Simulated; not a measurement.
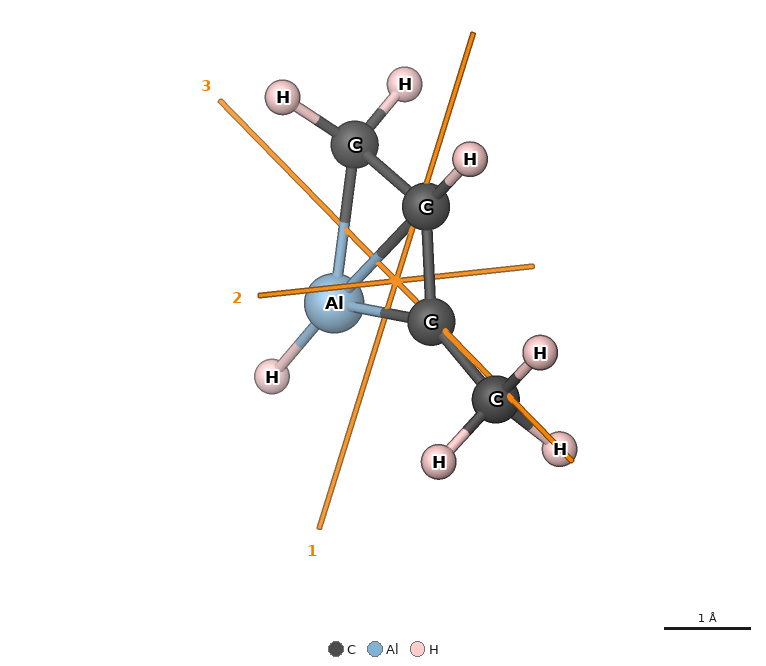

The three principal axes of inertia are drawn and numbered. Distant atoms are faded towards the background colour. The geometry was computed by an optimisation with PBE0-D4/def2-TZVP. No frequency run is at hand to confirm it as a minimum. Masses are those of the most abundant isotopes; constants are for the rigid equilibrium geometry.

Q: Which line is the a axis (least moment of inertia), which b and which c?

A: a is line 3, b is line 1, c is line 2; the moments are 68.4, 152, 214 u Å².

Q: Classify the rotor and give the rotational constants (cm⁻¹).

A: An asymmetric top (Cs): A = 0.246, B = 0.111, C = 0.0789 cm⁻¹. Ray's parameter κ is −0.61, nearer the prolate limit.

The PBE0-D4/def2-TZVP relaxation behind this (12 atoms in its input) needed 33 s (wall time) on 4 threads of Arm Neoverse V1. The host was shared, so the time is rough. The program was a development build.
